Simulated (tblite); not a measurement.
RuNO3 (charge −2): frequency calculation

System: RuNO3, charge −2, multiplicity 2.
Method: GFN2-xTB harmonic vibrations, gas phase (tblite 0.8.0).

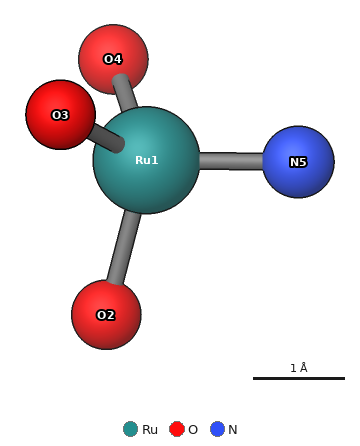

Fig. 1: The structure as given in the input (ball-and-stick view, seen at a tilt; atoms are numbered from 1 in the order of the input). Sticks mark near contacts.

Input:
```
{"job": {"kind": "ir", "xc": "GFN2-xTB", "basis": "xTB"}, "charge": -2, "multiplicity": 2}
Ru     0.046635    -0.038175    -0.053115
O      0.012584    -0.098106     1.755017
O      1.714075     0.077630    -0.560078
O     -0.837064     1.409242    -0.684852
N     -0.902773    -1.340174    -0.525852
```

The first line tells a small driver script what to run in tblite; the rest is the geometry in Å.

Launched with:
```bash
OMP_NUM_THREADS=1 python <driver script> task.json out
```

Log:
```
mode    cm-1     km/mol
  1     113.7     39.54
  2     209.5     48.89
  3     218.3     50.57
  4     241.0     35.12
  5     278.0     36.02
  6     524.1    214.53
  7     546.0    262.49
  8     577.7    112.56
  9     912.5     83.90
ZPE 21.657  H(298)-E 40.390  G(298)-E -60.458 kJ/mol  S 338.25 J/(mol K)
```

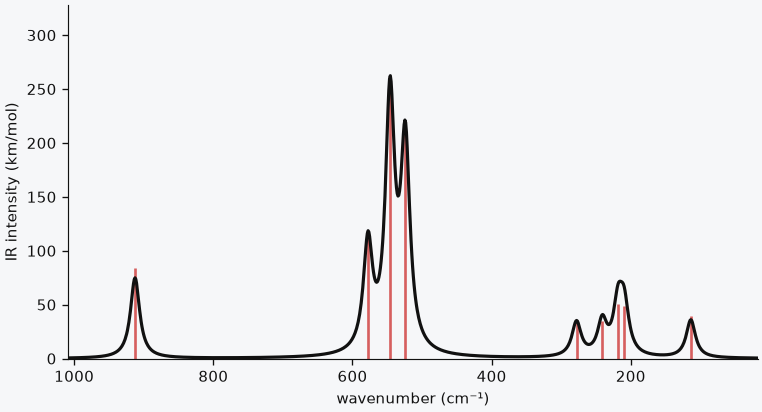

Fig. 2: Harmonic infrared spectrum, unscaled: sticks (degenerate modes added up, dark ones marked on the axis) with a Lorentzian envelope of 16 cm⁻¹ full width, scaled to the tallest stick. 9 modes from 114 to 912 cm⁻¹, none imaginary. The strongest line is at 546 cm⁻¹ (262 km/mol). All modes, in cm⁻¹ (km/mol): 114 (40), 210 (49), 218 (51), 241 (35), 278 (36), 524 (215), 546 (262), 578 (113), 912 (84).

Key numbers:

- outcome: converged
- total energy: −500.8251 eV
- zero-point energy: 5.1760 kcal/mol
- hardware: 1 CPU thread, shared host
- peak memory: 0.34 GiB

Timing: the GFN2-xTB harmonic vibrations run behind this (5 atoms in its input) took 0.08 s of wall time on one thread of Arm Neoverse V2. The machine was shared with other jobs.
